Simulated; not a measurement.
# Sr on Rh(100): the work function

The potential energy of an electron, averaged over planes parallel to the surface, for a clean slab of Rh(100) and one with Sr on its upper face (RPBE). Zero is each slab's Fermi level.

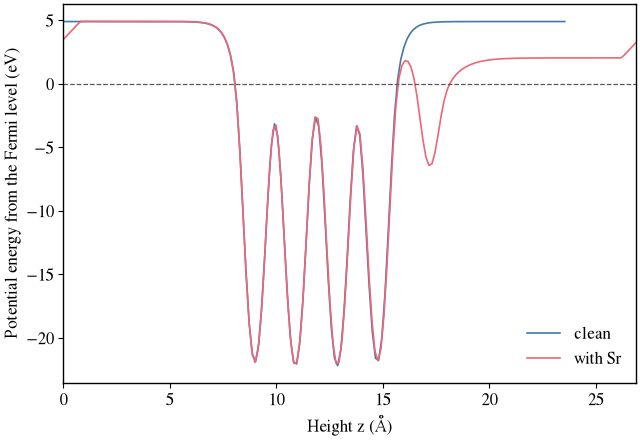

There is one Sr atom to 28.9 Å² of surface. Sr lowers the work function of the covered face from 4.90 to 2.04 eV; the bare lower face of the same slab stays at 4.92 eV. A drop means that the layer carries a dipole with its positive end outwards, of 0.46 e Å for each adsorbate. The slopes at the cell's edges are the counter-step of the dipole correction.

Values given without a source come from calculations.

Run times and hardware (RPBE, cutoff 420 eV), all on 4 threads of Arm Neoverse V2, shared host:

| run | formula | atoms | k-mesh | wall time |
| --- | --- | --- | --- | --- |
| relaxation of atoms | Rh | 4 | 11×11×1 | 9.9 s |
| relaxation of atoms and DOS | SrRh16 | 17 | 6×6×1 | 8.2 min |
